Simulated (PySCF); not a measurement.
**C₇H₁₀, SMILES `C1=CC2CCC1C2`: what the electrons do**

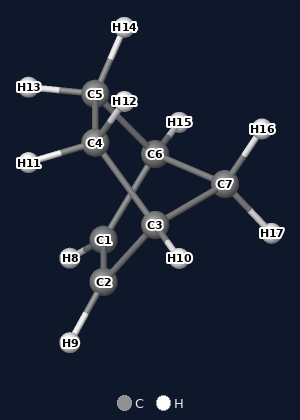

The molecule, with its atoms numbered as below. No frequency check shows the geometry to be a minimum.

Geometry (Å), atoms numbered from 1:

```
C1       1.2563    0.6631   -0.5097
C2       1.2563   -0.6631   -0.5098
C3       0.0838   -1.1150    0.3223
C4      -1.1726   -0.7699   -0.5123
C5      -1.1726    0.7700   -0.5122
C6       0.0839    1.1150    0.3224
C7       0.0420   -0.0001    1.3721
H8       1.9051    1.3300   -1.0478
H9       1.9051   -1.3300   -1.0479
H10      0.1164   -2.1413    0.6804
H11     -1.1095   -1.1861   -1.5169
H12     -2.0664   -1.1678   -0.0323
H13     -1.1095    1.1863   -1.5168
H14     -2.0664    1.1678   -0.0322
H15      0.1164    2.1412    0.6805
H16     -0.8670   -0.0001    1.9717
H17      0.9139   -0.0000    2.0248
```

## 1. Bonding charge

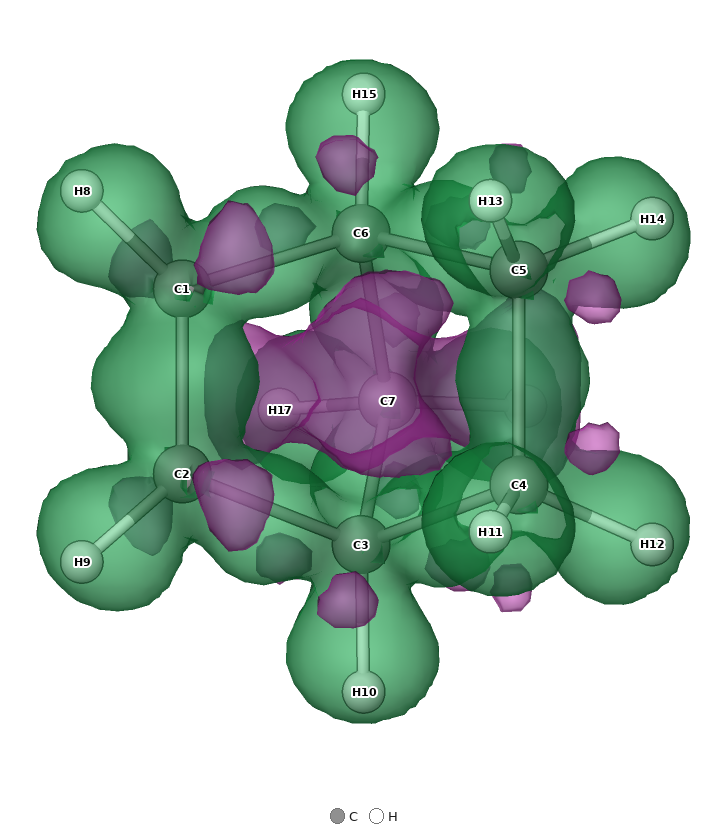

Deformation density (molecule less spherical, spin-averaged free atoms at the same positions), surfaces at ±0.1 e/Å³; green: gain, purple: loss.

Level of theory: HF/def2-SVPD (PySCF), at a geometry from GFN2-xTB.

> How much density has each bond gained at its critical point, relative to the free atoms?

The five largest and four smallest: C1–C2: +0.83 e/Å³ at the bond critical point (bond length 1.33 Å). C1–H8 and C2–H9: +0.72 e/Å³ at the bond critical point (bond length 1.07 Å). C3–H10 and C6–H15: +0.69 e/Å³ at the bond critical point (bond length 1.09 Å). C7–H17: +0.69 e/Å³ at the bond critical point (bond length 1.09 Å). C4–H11 and C5–H13: +0.69 e/Å³ at the bond critical point (bond length 1.09 Å). C2–C3 and C1–C6: +0.57 e/Å³ at the bond critical point (bond length 1.51 Å). C3–C7 and C6–C7: +0.54 e/Å³ at the bond critical point (bond length 1.53 Å). C4–C5: +0.53 e/Å³ at the bond critical point (bond length 1.54 Å). C3–C4 and C5–C6: +0.51 e/Å³ at the bond critical point (bond length 1.55 Å). In all, 3.9 electrons gather in the regions of gain relative to the promolecule.

## 2. Bond critical points

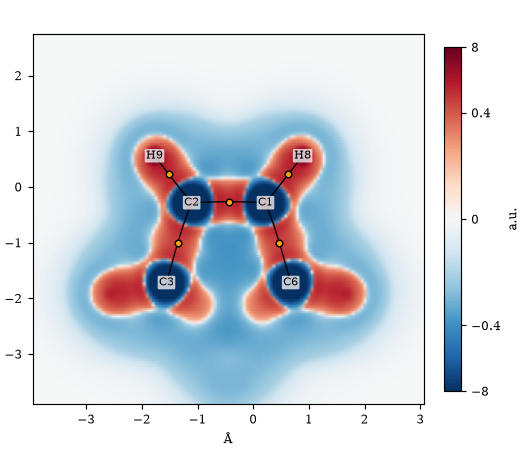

Negative Laplacian of the density (−∇²ρ) in the plane of C1, C2, C3, C6, H8 and H9 (red positive, blue negative, colour scale in a.u., logarithmic beyond ±0.04), with bond paths and bond critical points (dots).

> At which bond critical points in this plane is charge locally concentrated, and at which depleted?

Concentrated (∇²ρ < 0): C1–C2 (−1.02 a.u.); C1–H8 and C2–H9 (−1.15 a.u.); C2–C3 and C1–C6 (−0.70 a.u.). At none is it depleted.

> Where along C1–H8 does the critical point lie?

0.66 Å from C1 and 0.42 Å from H8.

## 3. Electrostatic potential

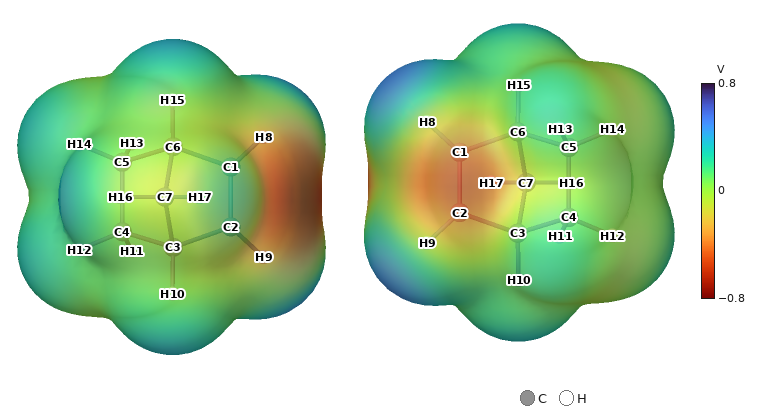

Electrostatic potential on the surface of electron density 0.001 a.u. (back view left, front view right).

> Where are the extremes of the potential on the surface?

Highest: 0.53 V, 1.3 Å from H9, and at like points elsewhere. Further maxima include 0.38 V, 1.3 Å from H10, and at like points elsewhere; 0.37 V, 1.4 Å from H16. Lowest: −0.79 V, off the C1–C2 bond (2.3 Å from its atoms). Further minima include −0.57 V, over C2, off the plane of its three bonds (2.2 Å); −0.13 V, about equally far (1.7 Å) from H11 and H12, over C4 (2.0 Å), and at like points elsewhere. The surface is sampled at points, so like sites can differ by a few per cent and only the strongest of them is named.

> What volume does the surface enclose, and what is the dipole moment?

About 140 Å³; the dipole moment is 0.3 D.

## 4. Excited states

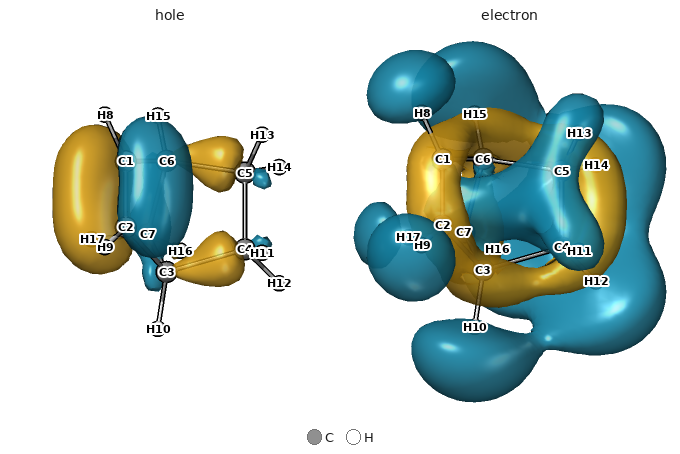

Leading natural transition orbital pair of S₃ (full linear response singlet states); the surfaces enclose about 70 % of each orbital's density.

Level of theory: B3LYP/6-31G* (PySCF), at a geometry from GFN2-xTB. Without diffuse functions Rydberg states are missing, so the states' numbers hold for this basis only.

> Give its energy and the atoms that hole and electron lie on.

7.97 eV (156 nm), f = 0.009, partly diffuse acceptor orbital, which a basis without diffuse functions describes poorly; the leading pair carries 99 %; hole on C1 and C2 (33 % each), electron on H12, H14 and H16 (9 % each), H10 and H15 (8 % each) and C4 and C5 (7 % each) (atom shares of so diffuse an orbital are rough); their centroids lie 1.5 Å apart. In canonical orbitals it is mainly HOMO → LUMO+1 (97 %). The HOMO–LUMO gap is 7.10 eV.

## 5. In an electric field

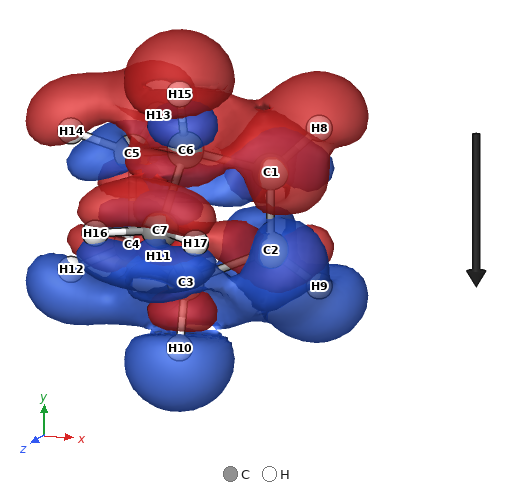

Change of the electron density in a uniform field of 0.26 V/Å along −y (arrow), surfaces at ±0.0015 e/Å³ (red: gain, blue: loss).

Method: PBE0/cc-pVDZ; geometry: GFN2-xTB; program: PySCF. A basis without diffuse functions makes polarisabilities too small.

The field was applied in both directions; the picture shows the one opposite to the script's first.

> What dipole is induced, and what polarisability does it imply?

The induced dipole is 0.92 D (along the field); α along this axis, from the fields in both directions, is 72 bohr³ (10.7 Å³).

## 6. Removing or adding an electron

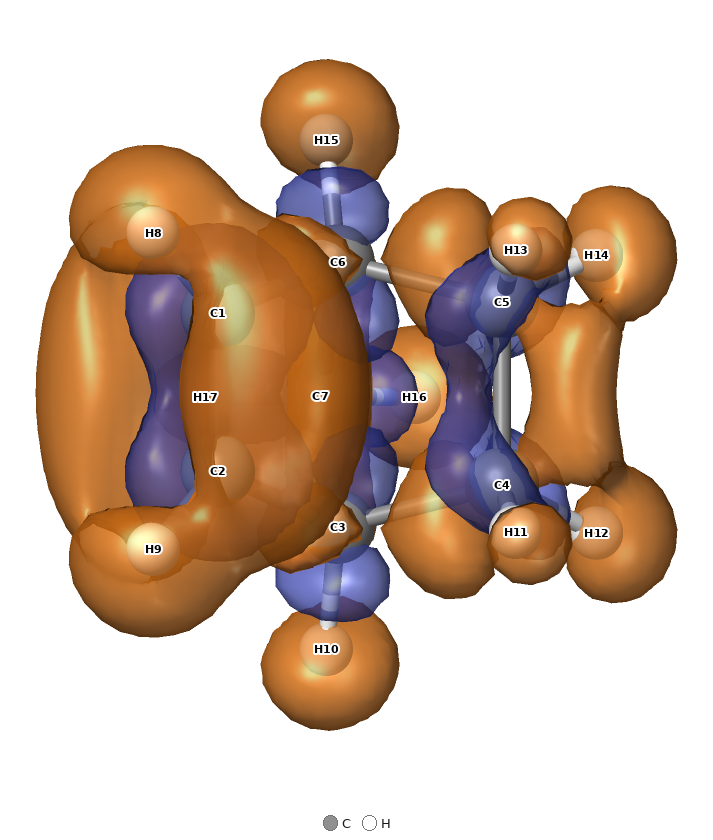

Fukui function f⁻ = ρ(N) − ρ(N−1) at fixed geometry, surfaces at ±0.015 e/Å³ (orange positive, blue negative).

Method: TPSSh/6-31+G*; geometry: GFN2-xTB; program: PySCF.

> On which atoms does the density change most on removal of an electron?

f⁻ (Hirshfeld-condensed) is largest on C1 and C2 (0.19 each); the vertical ionisation energy is 8.67 eV (the stability of the cation's solution wasn't checked). Condensed values hint at sites of electrophilic attack but needn't mark the atom that reacts. Orbital relaxation makes it negative in places (0.27 e in all).

| atom | f⁻ | charge |
| --- | --- | --- |
| C1 | +0.19 | −0.06 |
| C2 | +0.19 | −0.06 |
| C3 | +0.03 | −0.03 |
| C4 | +0.04 | −0.06 |
| C5 | +0.04 | −0.06 |
| C6 | +0.03 | −0.03 |
| C7 | +0.04 | −0.06 |
| H8 | +0.07 | +0.04 |
| H9 | +0.07 | +0.04 |
| H10 | +0.04 | +0.04 |
| H11 | +0.03 | +0.03 |
| H12 | +0.04 | +0.03 |
| H13 | +0.03 | +0.03 |
| H14 | +0.04 | +0.03 |
| H15 | +0.04 | +0.04 |
| H16 | +0.05 | +0.03 |
| H17 | +0.03 | +0.03 |

Run times: 4 timed runs behind this (inputs of 17 atoms) took 5.9 s to 12 min of wall time each, on one thread of Arm Neoverse V2. The hosts were shared with other jobs.
